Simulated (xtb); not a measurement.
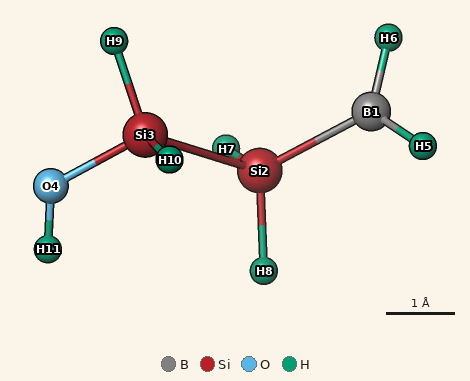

Fig. 1: The input geometry (ball-and-stick view, seen at a tilt; atoms are numbered from 1 in the order of the input). Bond lengths as drawn: B–H 1.17 Å, B–Si 1.93 Å, H–O 0.95 Å, H–Si 1.46 to 1.48 Å, O–Si 1.63 Å and Si–Si 2.33 Å.

# Frequency calculation of BSi₂H₇O (part 1 of 2)

The run: frequency calculation of BSi₂H₇O, SMILES B[SiH2][SiH2]O. Method and program: GFN2-xTB (xtb 6.7.1).

The geometry was optimised with GFN2-xTB.

### Input file (coord)
```
$coord
     -2.286852069716      3.609962713134     -0.294778378180  b
     -1.566412881964      0.100174381866     -1.002443017330  si
      1.994605924543     -1.179359177118      1.241814625537  si
      2.706975981743     -4.110003142971      0.626935539106  o
     -1.397943797953      5.245407290430     -1.492449001446  h
     -3.534392565410      4.213975874348      1.431127388702  h
     -3.619638110892     -1.702473162937     -0.421333336747  h
     -1.076312411542     -0.506465498661     -3.695907457282  h
      1.711543848335     -1.333806493283      3.980424622605  h
      4.213352264727      0.401075472691      0.679356541803  h
      2.855073818130     -4.738507154760     -1.052785321290  h
$end
```

### File .CHRG
```
0
```

### File .UHF
```
0
```

### File detailed.inp
```
$hess
   step=0.0002
$end
```

Hardware: 1 thread of Intel Xeon @ 2.50GHz (Skylake/Cascade Lake), 189 GiB of memory available, shared host.

Launched with:
```bash
xtb coord --input detailed.inp --gfn 2 --hess | tee out.txt
```

### The program's output
```
* xtb version 6.7.1
   ID    Z sym.   atoms
    1    5 b      1
    2   14 si     2, 3
    3    8 o      4
    4    1 h      5-11

           -------------------------------------------------
          |                Calculation Setup                |
           -------------------------------------------------

          program call               : xtb coord --input detailed.inp --gfn 2 --hess
          coordinate file            : coord
          omp threads                :                     1

           -------------------------------------------------
          |                 G F N 2 - x T B                 |
           -------------------------------------------------

      * Hamiltonian:
        H0-scaling (s, p, d)           1.850000    2.230000    2.230000
        zeta-weighting                 0.500000
      * Dispersion:
        s8                             2.700000
        a1                             0.520000
        a2                             5.000000
        s9                             5.000000
      * Repulsion:
        kExp                           1.500000    1.000000
        rExp                           1.000000
      * Coulomb:
        alpha                          2.000000
        third order                    shell-resolved
        anisotropic                    true
        a3                             3.000000
        a5                             4.000000
        cn-shift                       1.200000
        cn-exp                         4.000000
        max-rad                        5.000000

          ...................................................
          :                      SETUP                      :
          :.................................................:
          :  # basis functions                  35          :
          :  # atomic orbitals                  33          :
          :  # shells                           17          :
          :  # electrons                        24          :
          :  max. iterations                   250          :
          :  Hamiltonian                  GFN2-xTB          :
          :  restarted?                      false          :
          :  GBSA solvation                  false          :
          :  PC potential                    false          :
          :  electronic temp.          300.0000000     K    :
          :  accuracy                    1.0000000          :
          :  -> integral cutoff          0.2500000E+02      :
          :  -> integral neglect         0.1000000E-07      :
          :  -> SCF convergence          0.1000000E-05 Eh   :
          :  -> wf. convergence          0.1000000E-03 e    :
          :  Broyden damping             0.4000000          :
          :  net charge                          0          :
          :  unpaired electrons                  0          :
          ...................................................

 iter      E             dE          RMSdq      gap      omega  full diag
   1    -12.2580920 -0.122581E+02  0.893E+00    3.01       0.0  T
   2    -12.3609437 -0.102852E+00  0.631E+00    1.12       1.0  T
   3    -12.3770715 -0.161278E-01  0.395E+00    2.85       1.0  T
   4    -12.4313940 -0.543225E-01  0.256E+00    1.80       1.0  T
   5    -12.4362460 -0.485204E-02  0.175E+00    1.93       1.0  T
   6    -12.4380112 -0.176516E-02  0.485E-01    1.95       1.0  T
   7    -12.4375640  0.447186E-03  0.410E-01    1.91       1.0  T
   8    -12.4380608 -0.496860E-03  0.139E-01    1.97       1.0  T
   9    -12.4381135 -0.526373E-04  0.571E-02    2.00       1.0  T
  10    -12.4381194 -0.587435E-05  0.434E-02    2.00       1.0  T
  11    -12.4381214 -0.205368E-05  0.171E-02    2.00       1.8  T
  12    -12.4381227 -0.128089E-05  0.472E-03    2.00       6.4  T
  13    -12.4381228 -0.776924E-07  0.123E-03    2.00      24.5  T
  14    -12.4381228 -0.103578E-09  0.811E-04    2.00      37.2  T
  15    -12.4381228 -0.144663E-08  0.273E-04    2.00     110.4  T

   *** convergence criteria satisfied after 15 iterations ***

         #    Occupation            Energy/Eh            Energy/eV
      -------------------------------------------------------------
         1        2.0000           -0.7688750             -20.9222
       ...           ...                  ...                  ...
         6        2.0000           -0.4794666             -13.0469
         7        2.0000           -0.4736074             -12.8875
         8        2.0000           -0.4382744             -11.9261
         9        2.0000           -0.4170547             -11.3486
        10        2.0000           -0.4110278             -11.1846
        11        2.0000           -0.3859286             -10.5017
        12        2.0000           -0.3487664              -9.4904 (HOMO)
        13                         -0.2751505              -7.4872 (LUMO)
        14                         -0.1903447              -5.1795
        15                         -0.1794368              -4.8827
        16                         -0.1499397              -4.0801
        17                         -0.1370106              -3.7282
       ...                                ...                  ...
        33                          0.8318120              22.6348
      -------------------------------------------------------------
                  HL-Gap            0.0736160 Eh            2.0032 eV
             Fermi-level           -0.3119585 Eh           -8.4888 eV

 SCC (total)                   0 d,  0 h,  0 min,  0.018 sec
 SCC setup                      ...        0 min,  0.000 sec (  0.924%)
 Dispersion                     ...        0 min,  0.000 sec (  0.441%)
 classical contributions        ...        0 min,  0.000 sec (  0.218%)
 integral evaluation            ...        0 min,  0.002 sec ( 12.106%)
 iterations                     ...        0 min,  0.011 sec ( 57.976%)
 molecular gradient             ...        0 min,  0.005 sec ( 26.583%)
 printout                       ...        0 min,  0.000 sec (  1.490%)

         :::::::::::::::::::::::::::::::::::::::::::::::::::::
         ::                     SUMMARY                     ::
         :::::::::::::::::::::::::::::::::::::::::::::::::::::
         :: total energy             -12.332863025399 Eh    ::
         :: gradient norm              0.000083427091 Eh/a0 ::
         :: HOMO-LUMO gap              2.003192756396 eV    ::
         ::.................................................::
         :: SCC energy               -12.438113956645 Eh    ::
         :: -> isotropic ES            0.055350380783 Eh    ::
         :: -> anisotropic ES          0.003943621405 Eh    ::
         :: -> anisotropic XC          0.001487083724 Eh    ::
         :: -> dispersion             -0.006515652743 Eh    ::
         :: repulsion energy           0.105250931247 Eh    ::
         :: add. restraining           0.000000000000 Eh    ::
         :: total charge               0.000000000000 e     ::
         :::::::::::::::::::::::::::::::::::::::::::::::::::::

           -------------------------------------------------
          |                Numerical Hessian                |
           -------------------------------------------------
step length          :   0.00020
SCC accuracy         :   0.30000
Hessian scale factor :   1.00000
frozen atoms in %    :   0.00000    0
RMS gradient         :   0.00008
estimated CPU  time      0.01 min

writing file <hessian>.

 projected vibrational frequencies (cm⁻¹)
eigval :       -0.00    -0.00    -0.00     0.00     0.00     0.00
eigval :      -12.43    98.51   161.82   171.24   257.68   365.51
eigval :      420.36   430.46   546.24   594.70   615.21   696.34
eigval :      725.82   730.89   745.23   797.01   802.63   866.94
eigval :      891.44  1197.81  2091.23  2137.27  2174.60  2287.42
eigval :     2635.06  2660.81  3686.64
           -------------------------------------------------
          |                Property Printout                |
           -------------------------------------------------

    * Orbital Energies and Occupations

         #    Occupation            Energy/Eh            Energy/eV
      -------------------------------------------------------------
         1        2.0000           -0.7688750             -20.9222
         2        2.0000           -0.6849693             -18.6390
         3        2.0000           -0.6317759             -17.1915
         4        2.0000           -0.5407800             -14.7154
         5        2.0000           -0.4901200             -13.3368
         6        2.0000           -0.4794669             -13.0470
         7        2.0000           -0.4736076             -12.8875
         8        2.0000           -0.4382719             -11.9260
         9        2.0000           -0.4170547             -11.3486
        10        2.0000           -0.4110279             -11.1846
        11        2.0000           -0.3859273             -10.5016
        12        2.0000           -0.3487654              -9.4904 (HOMO)
        13                         -0.2751468              -7.4871 (LUMO)
        14                         -0.1903447              -5.1795
        15                         -0.1794366              -4.8827
        16                         -0.1499392              -4.0801
        17                         -0.1370105              -3.7282
        18                         -0.1291778              -3.5151
        19                         -0.1022322              -2.7819
        20                         -0.0432964              -1.1782
        21                         -0.0392562              -1.0682
        22                          0.0131306               0.3573
        23                          0.0567341               1.5438
       ...                                ...                  ...
        33                          0.8318122              22.6348
      -------------------------------------------------------------
                  HL-Gap            0.0736187 Eh            2.0033 eV
             Fermi-level           -0.3119561 Eh           -8.4888 eV

     #   Z          covCN         q      C6AA      α(0)
     1   5 b        2.821     0.159    18.867     7.256
     2  14 si       3.707     0.295   102.337    19.372
     3  14 si       3.545     0.433   100.857    19.352
     4   8 o        1.576    -0.484    22.610     6.416
     5   1 h        0.939    -0.107     5.817     3.771
     6   1 h        0.939    -0.108     5.861     3.785
     7   1 h        0.914    -0.125     6.534     3.998
     8   1 h        0.912    -0.132     6.826     4.087
     9   1 h        0.919    -0.102     5.626     3.710
    10   1 h        0.916    -0.122     6.398     3.956
    11   1 h        0.809     0.294     0.738     1.349

 Mol. C6AA /au·bohr⁶  :       1994.435999
 Mol. C8AA /au·bohr⁸  :      74045.210192
 Mol. α(0) /au        :         77.051686

Wiberg/Mayer (AO) data.
largest (>0.10) Wiberg bond orders for each atom
```
